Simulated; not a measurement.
# Twisted graphene monolayer on bilayer, 21.79° (42 atoms): cost and accuracy of settings, part 3 of 3

One fixed geometry of twisted graphene monolayer on bilayer, 21.79° (42 atoms) is solved on a ladder of settings.

Kohn-Sham DFT, PBE+D4, PAW (set soft_2), plane waves.

The cell: 42 C. The cell is under 6 Å thick along two periodic directions. Beside vacuum, support functions can miss their usual error bounds without a warning.

So far. Step 7 (Dispersion D3(BJ)+ATM): Forces differ from the reference by 5.1 meV/Å r.m.s. Step 8 (Cutoff 250 eV): Forces differ from the reference by 7.3 meV/Å r.m.s.; the energy by +515 meV/atom. The setting is coarser than the default on purpose.

## Step 10: The reference in detail (continued)

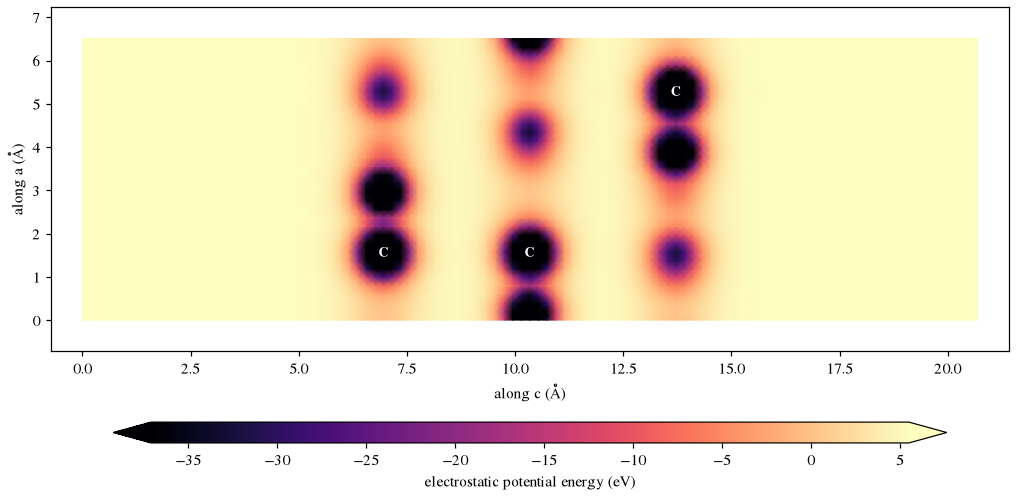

Electrostatic potential energy in the ca plane at fractional y = 0.048, with atoms of C within 0.2 Å of it. With pseudopotentials it is smooth inside the atoms' cores, unlike the true potential.

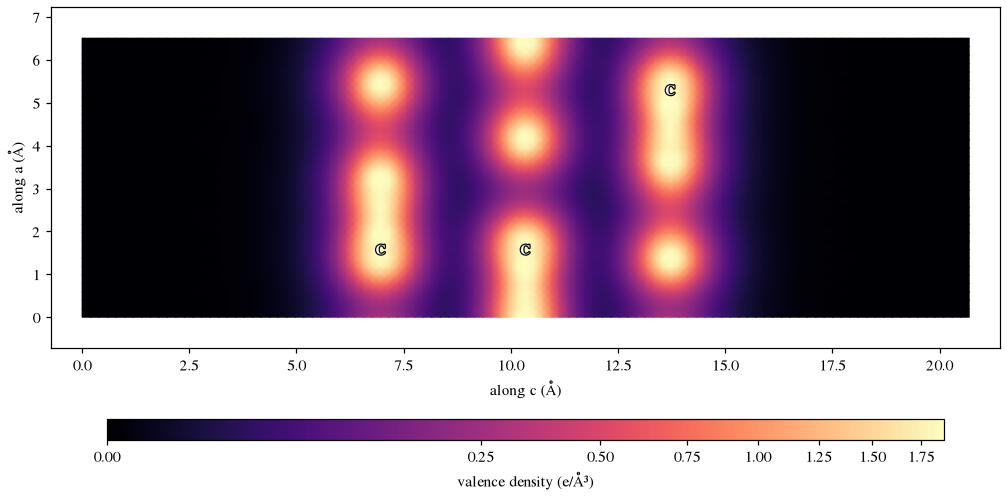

Valence density in the ca plane at fractional y = 0.048, with atoms of C within 0.2 Å of it. It is the smooth field of the valence electrons, not physical close to the nuclei. The colour scale is stretched toward low values.

Intrinsic-atomic-orbital charges run from -0.00 to +0.00 e. Within 0.4 eV of the Fermi level the largest share is C p (100 % of the projected weight). The potential stands 4.27 eV above the Fermi level over the upper face and 4.26 eV under the lower one, a reading of the work function, with no dipole correction.

## Step 11: Structure statistics

Bonds and neighbours are counted at the geometry of the runs.

Normalised to the volume that the atoms fill. Pair distribution function in bins of 0.2 Å:

```csv
r (Å),total
1.40,4.50
1.60,0.00
1.80,0.00
2.00,0.00
2.20,0.00
2.40,2.98
2.60,0.00
2.80,1.15
3.00,0.00
3.20,0.00
3.40,0.21
3.60,1.04
3.80,1.58
4.00,0.08
4.20,1.60
4.40,0.71
4.60,0.17
4.80,0.30
5.00,1.66
5.20,0.86
5.40,0.40
5.60,0.45
5.80,0.21
6.00,0.22
6.20,1.22
6.40,0.10
6.60,1.25
6.80,0.20
```

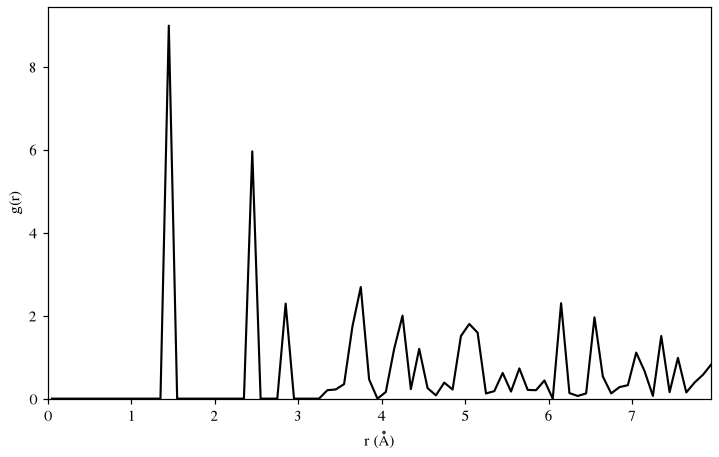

Pair distribution functions.

Bonds by pair of elements; cutoffs follow the first minimum of g(r), held within bounds set by covalent radii, and pairs that aren't listed don't count as bonded:

| pair A-B | cutoff (Å) | bonds | mean length (Å) | spread (Å) | shortest (Å) | B about A | A about B |
| --- | --- | --- | --- | --- | --- | --- | --- |
| C-C | 1.82 | 63 | 1.42 | 0 | 1.42 | 3 | 3 |

How many atoms have how many bonded neighbours:

| element | mean | 3 |
| --- | --- | --- |
| C | 3 | 42 |

Counting bonds as in the table, all C atoms have 3 bonded neighbours.

A closer look about C19, which bears the longest force: 13 atoms, nearest first, numbered in the order of the input, with positions taken from that point.

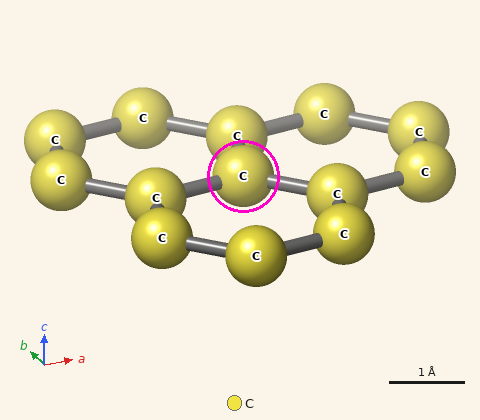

The atoms of the table, within 2.8 Å (arrows a, b, c point along x, y, z); some may hide others; the central atom is ringed.

| atom | x | y | z | distance (Å) | bonds | intrinsic-atomic-orbital charge (e) | Fx | Fy | Fz (eV/Å) |
| --- | --- | --- | --- | --- | --- | --- | --- | --- | --- |
| C19 | 0.00 | 0.00 | 0.00 | 0.00 | 3 | 0.00 | 0.000 | 0.000 | -0.069 |
| C22 | 0.46 | 1.34 | 0.00 | 1.42 | 3 | 0.00 | -0.011 | 0.000 | 0.012 |
| C16 | -1.39 | -0.27 | 0.00 | 1.42 | 3 | 0.00 | 0.006 | -0.010 | 0.012 |
| C20 | 0.93 | -1.07 | 0.00 | 1.42 | 3 | 0.00 | 0.005 | 0.010 | 0.012 |
| C15 | -2.32 | 0.81 | 0.00 | 2.46 | 3 | 0.00 | -0.018 | -0.012 | -0.059 |
| C27 | -1.86 | -1.61 | 0.00 | 2.46 | 3 | 0.00 | 0.000 | 0.011 | -0.060 |
| C25 | 1.86 | 1.61 | 0.00 | 2.46 | 3 | 0.00 | -0.001 | 0.022 | -0.059 |
| C21 | -0.46 | 2.42 | 0.00 | 2.46 | 3 | 0.00 | 0.009 | -0.005 | -0.060 |
| C17 | 0.46 | -2.42 | 0.00 | 2.46 | 3 | 0.00 | 0.019 | -0.010 | -0.059 |
| C23 | 2.32 | -0.81 | 0.00 | 2.46 | 3 | 0.00 | -0.009 | -0.005 | -0.060 |
| C26 | 2.79 | 0.54 | 0.00 | 2.84 | 3 | 0.00 | 0.021 | 0.005 | 0.019 |
| C18 | -1.86 | 2.15 | 0.00 | 2.84 | 3 | 0.00 | -0.015 | 0.016 | 0.019 |
| C28 | -0.93 | -2.68 | 0.00 | 2.84 | 3 | 0.00 | -0.006 | -0.021 | 0.019 |

The column of bonds counts only the pairs C-C within 1.82 Å; other neighbours, such as metal atoms beside each other in a compound, aren't counted, and periodic images can show an atom twice.

## Step 12: What came out

* free energy per atom: -251.0747 eV/atom
* r.m.s. force component: 0.02167 eV/Å
* potential in mid-vacuum, over the Fermi level: 4.266 eV
* wall time of the 7 DFT runs: 90 s

What this shows: Among the changes of functional, dispersion, potentials or spin set against this reference, functional BLYP+D4 moves the forces most, by 14 meV/Å r.m.s. Among numerical settings the force difference runs from 0.098 meV/Å (cutoff 500 eV) to 7.3 meV/Å (cutoff 250 eV). At 42 atoms the run with support functions medium takes roughly 5.3 times the time of plane waves (whose run also made extra analyses, so the like-for-like ratio is larger), in 12 SCF cycles against 10. Differences between support functions and plane waves include what basis error the plane-wave run still has.

No gap is quoted, since levels at the Fermi energy are partly filled. The potential stands 4.27 eV above the Fermi level over the upper face and 4.26 eV under the lower one, a reading of the work function, with no dipole correction. Counting bonds as in the table, all C atoms have 3 bonded neighbours.

Measured cost of this study's runs, whether or not they are used above (C, 42 atoms, k-mesh 3×3×1), all on 4 threads of Intel Xeon 6975P-C (Granite Rapids), shared host:

| run | level | cutoff | wall time |
| --- | --- | --- | --- |
| SCF and DOS | PBE+D4 | 420 eV | 6.7 s |
| SCF and DOS | PBE+D4 | 820 eV | 22 s |
| SCF and DOS | BLYP+D4 | 420 eV | 6.9 s |
| SCF and DOS | PBE+D4 | 500 eV | 8.6 s |
| SCF | PBE+D4, medium-accuracy support functions | 420 eV | 35 s |
| SCF and DOS | PBE+D3(BJ) | 420 eV | 6.5 s |
| SCF and DOS (altered settings) | PBE+D4 | 250 eV | 3.6 s |

[Logs are printed without paths, hosts, clocks, repeated set-up lines and the standing remarks that a program may print on its own settings, such as how far it seeks lower states.]

[Hosts, paths, dates, database ids (printed as entryN), source tags and the programs' standing remarks are cut or masked in the printed files.]
